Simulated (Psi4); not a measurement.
# C2H2N2 (SMILES N#CC=N) at PBE0/6-311+G(d,p)

What is the vertical singlet–triplet gap of C2H2N2 at PBE0/6-311+G**? 

Program for the calculation: Psi4 1.11.

## Step 1: The system as given

The species is C2H2N2 (6 atoms), typed as a singlet with charge 0. As SMILES, `N#CC=N`. Geometry: relaxed at GFN2-xTB.

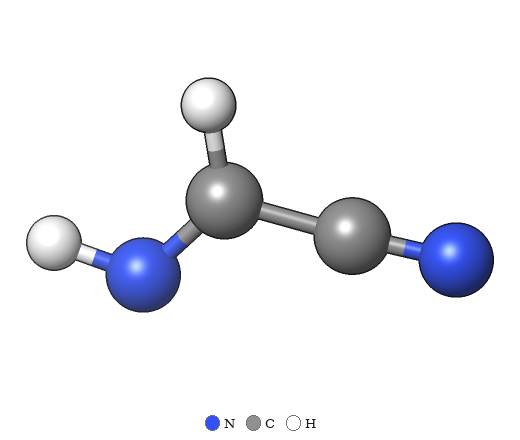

The structure, seen from a chosen angle (nitrogen blue, carbon grey, hydrogen white).

## Step 2: A single-point energy at PBE0/6-311+G(d,p)

calc.py reads:

```python
import psi4

psi4.set_memory(1600000000)
psi4.set_num_threads(1)
psi4.core.set_output_file('output.dat', False)

molecule = psi4.geometry("""
0 1
N      0.688470    -1.947810     1.152190
C      0.404610    -0.983360     0.605210
C      0.113160     0.238110    -0.068720
N     -1.021350     0.433600    -0.569790
H      0.968350     0.930790    -0.083620
H     -1.153240     1.328670    -1.035260
symmetry c1
""")

options = {'basis': '6-311+G**', 'puream': True, 'e_convergence': 1e-09, 'd_convergence': 1e-08, 'scf_type': 'pk', 'dft_radial_points': 99, 'dft_spherical_points': 590}
psi4.set_options(options)

e, wfn = psi4.energy("pbe0", molecule=molecule, return_wfn=True)
psi4.oeprop(wfn, "LOWDIN_CHARGES", "WIBERG_LOWDIN_INDICES", "DIPOLE", title="PBE0")
print('E =', round(e, 9))
```

Started as:

```sh
$ python calc.py
```

output.dat, cut to the lines that bear on the results:

```text
[...]
  Running in c1 symmetry.
[...]
  Nuclear repulsion =   90.977759860018807
[...]
  Multiplicity = 1
[...]
  Nalpha       = 14
  Nbeta        = 14
[...]
    Number of basis functions: 100
[...]
   @RKS iter   1:  -186.46392838052768   -5.28343e-01   7.16740e-03 ADIIS/DIIS
[...]
   @RKS iter  12:  -186.69426876803337   -9.66338e-13   1.23864e-09 DIIS
[...]
    Orbital Energies [Eh]
    ---------------------
    Doubly Occupied:
       1A    -14.422254     2A    -14.407397     3A    -10.333459
       4A    -10.278837     5A     -0.996008     6A     -0.958507
       7A     -0.747669     8A     -0.580768     9A     -0.544515
      10A     -0.438172    11A     -0.405555    12A     -0.379960
      13A     -0.357295    14A     -0.326371
[...]
  @RKS Final Energy:  -186.69426876803337
   => Energetics <=
    Nuclear Repulsion Energy =             90.9777598600188071
    One-Electron Energy =                -431.3671762783735630
    Two-Electron Energy =                 172.7552490228985107
    DFT Exchange-Correlation Energy =     -19.0601013725771189
    Empirical Dispersion Energy =           0.0000000000000000
    VV10 Nonlocal Energy =                  0.0000000000000000
    Total Energy =                       -186.6942687680333677
[...]
 Multipole Moments:
 ------------------------------------------------------------------------------------
     Multipole            Electronic (a.u.)      Nuclear  (a.u.)        Total (a.u.)
 ------------------------------------------------------------------------------------
 L = 1.  Multiply by 2.5417464519 to convert [e a0] to [Debye]
 Dipole X            :          0.4814206           -0.2196096            0.2618109
 Dipole Y            :         -1.5442161            3.0868434            1.5426274
 Dipole Z            :          0.8944954           -1.5165124           -0.6220169
 Magnitude           :                                                    1.6837901
[...]
```

On the terminal:

```text
E = -186.694268768
```

It took 13 s on 1 thread of Intel Xeon 6975P-C (Granite Rapids), shared host; peak memory 0.69 GiB.

## Step 3: The triplet: energy and gradient at UPBE0/6-311+G(d,p)

job.json reads:

```json
{
  "schema_name": "qcschema_input",
  "schema_version": 1,
  "molecule": {
    "schema_name": "qcschema_molecule",
    "schema_version": 2,
    "symbols": ["N", "C", "C", "N", "H", "H"],
    "geometry": [1.30101975, -3.68082744, 2.17732354, 0.76460209, -1.85828108, 1.14368115, 0.21384141, 0.44996269, -0.12986198, -1.93007178, 0.81938525, -1.07674705, 1.82991629, 1.75893818, -0.1580189, -2.17930776, 2.51082241, -1.95635787],
    "molecular_charge": 0,
    "molecular_multiplicity": 3,
    "fix_symmetry": "c1"
  },
  "driver": "gradient",
  "model": {
    "method": "pbe0",
    "basis": "6-311+G**"
  },
  "keywords": {
    "reference": "uks",
    "puream": true,
    "e_convergence": 1e-09,
    "d_convergence": 1e-08,
    "scf_type": "pk",
    "dft_radial_points": 99,
    "dft_spherical_points": 590,
    "maxiter": 200,
    "scf_properties": ["MAYER_INDICES", "DIPOLE", "QUADRUPOLE"]
  }
}
```

Started as:

```sh
$ psi4 --qcschema job.json -n 1 --memory 1600MB
```

stdout, cut to the lines that bear on the results:

```text
[...]
  Running in c1 symmetry.
[...]
  Nuclear repulsion =   90.977759880673560
[...]
  Multiplicity = 3
[...]
  Nalpha       = 15
  Nbeta        = 13
[...]
    Number of basis functions: 100
[...]
   @UKS iter   1:  -186.30554154570518   -3.69956e-01   7.15350e-03 ADIIS/DIIS
[...]
   @UKS iter  20:  -186.55804362949678   -7.16227e-12   6.80076e-09 DIIS
[...]
   @S^2 Observed:                2.011175069E+00
[...]
  @UKS Final Energy:  -186.55804362949678
   => Energetics <=
    Nuclear Repulsion Energy =             90.9777598806735597
    One-Electron Energy =                -431.3335556808264641
    Two-Electron Energy =                 172.8702698492598984
    DFT Exchange-Correlation Energy =     -19.0725176786037522
    Empirical Dispersion Energy =           0.0000000000000000
    VV10 Nonlocal Energy =                  0.0000000000000000
    Total Energy =                       -186.5580436294967797
[...]
 Multipole Moments:
 ------------------------------------------------------------------------------------
     Multipole            Electronic (a.u.)      Nuclear  (a.u.)        Total (a.u.)
 ------------------------------------------------------------------------------------
 L = 1.  Multiply by 2.5417464519 to convert [e a0] to [Debye]
 Dipole X            :         -0.2523769           -0.2196096           -0.4719865
 Dipole Y            :         -1.1643988            3.0868434            1.9224446
 Dipole Z            :          0.4523698           -1.5165124           -1.0641425
 Magnitude           :                                                    2.2474349
 L = 2.  Multiply by 1.3450342976 to convert [e a0^2] to [Debye ang]
 Quadrupole XX       :        -66.1546446           49.7619391          -16.3927055
 Quadrupole XY       :         54.8623596          -53.8506177            1.0117419
[...]
  -Total Gradient:
     Atom            X                  Y                   Z
    ------   -----------------  -----------------  -----------------
       1       -0.010196479208     0.040529954963    -0.022552713275
       2        0.006742357993    -0.056416774977     0.028821742256
       3       -0.092239414130     0.080681382807    -0.071014511515
       4        0.051337825933    -0.069328595339     0.050878189422
       5        0.012538383158    -0.005805254553     0.007207181493
       6        0.031817348480     0.010339263762     0.006660078295
[...]
```

The result, in JSON:

```text
{
 "driver": "gradient",
 "model": {
  "method": "pbe0",
  "basis": "6-311+G**"
 },
 "success": true,
 "return_result": [-0.01019647920791758, 0.04052995496330175, -0.02255271327549574, 0.006742357992711903, -0.056416774977171485, 0.028821742255998123, -0.09223941413004122, 0.08068138280740449, -0.0710145115150949, 0.051337825932953274, -0.06932859533940786, 0.05087818942189913, 0.012538383158325256, -0.005805254552810779, 0.007207181492953117, 0.031817348480254554, 0.010339263761663414, 0.006660078294982094],
 "properties": {
  "calcinfo_nbasis": 100,
  "calcinfo_nmo": 100,
  "calcinfo_nalpha": 15,
  "calcinfo_nbeta": 13,
  "calcinfo_natom": 6,
  "nuclear_repulsion_energy": 90.97775988067356,
  "return_energy": -186.55804362949678,
  "return_gradient": [-0.01019647920791758, 0.04052995496330175, -0.02255271327549574, 0.006742357992711903, -0.056416774977171485, 0.028821742255998123, -0.09223941413004122, 0.08068138280740449, -0.0710145115150949, 0.051337825932953274, -0.06932859533940786, 0.05087818942189913, 0.012538383158325256, -0.005805254552810779, 0.007207181492953117, 0.031817348480254554, 0.010339263761663414, 0.006660078294982094],
  "scf_one_electron_energy": -431.33355568082646,
  "scf_two_electron_energy": 172.8702698492599,
  "scf_xc_energy": -19.072517678603752,
  "scf_dipole_moment": [-0.47198653709740723, 1.9224445882582568, -1.0641425158930116],
  "scf_total_energy": -186.55804362949678,
  "scf_total_gradient": [-0.01019647920791758, 0.04052995496330175, -0.02255271327549574, 0.006742357992711903, -0.056416774977171485, 0.028821742255998123, -0.09223941413004122, 0.08068138280740449, -0.0710145115150949, 0.051337825932953274, -0.06932859533940786, 0.05087818942189913, 0.012538383158325256, -0.005805254552810779, 0.007207181492953117, 0.031817348480254554, 0.010339263761663414, 0.006660078294982094],
  "scf_iterations": 20
 }
}
```

Run time: 32 s. Hardware: 1 thread of Intel Xeon 6975P-C (Granite Rapids), shared host; peak memory 0.69 GiB.

## Step 4: Summary of results

At PBE0/6-311+G**:

```
                                        quantity          value
                           singlet: total energy  -186.69427 Eh
                          singlet: dipole moment         4.28 D
                            singlet: HOMO energy       -8.88 eV
                            singlet: LUMO energy       -2.36 eV
                          singlet: HOMO–LUMO gap        6.52 eV
                           triplet: total energy  -186.55804 Eh
                          triplet: dipole moment         5.71 D
     triplet: HOMO energy (highest over α and β)       -5.13 eV
                                   triplet: ⟨S²⟩          2.011
               triplet: largest force on an atom     7.283 eV/Å
vertical energy of the triplet above the singlet       3.707 eV
```

At this shape the triplet lies 3.71 eV (85 kcal/mol) above the singlet.
